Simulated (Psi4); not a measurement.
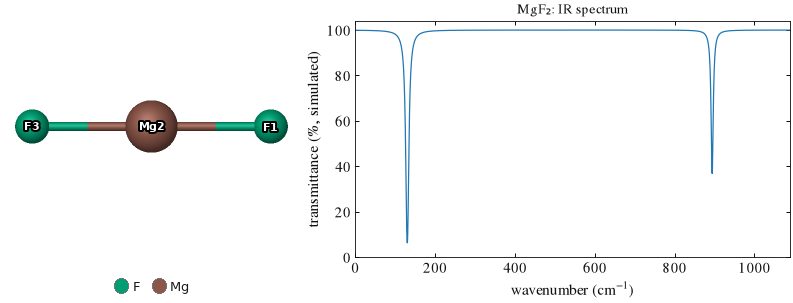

Infrared spectrum of MgF₂, SMILES [F][Mg][F], singlet. Unscaled harmonic wavenumbers and double-harmonic intensities, ωB97X-D/cc-pVDZ (dispersion in the functional's name), Psi4, at a geometry relaxed at this level, isolated molecule. Modes within 2 cm⁻¹ of each other count as one line, with their intensities summed. Lorentzian lines of 5 cm⁻¹ full width. Close modes add up in the curve.

List the modes.

| cm⁻¹ | km/mol |
| --- | --- |
| 130.6 (×2) | 276.3 |
| 571.4 | 0.0 |
| 894.2 | 100.1 |

Caveats: double-zeta basis.

The Psi4 run behind this (3 atoms in its input) took 32 s (wall time) on one thread of Intel Xeon 6975P-C (Granite Rapids). The host was shared with other jobs.
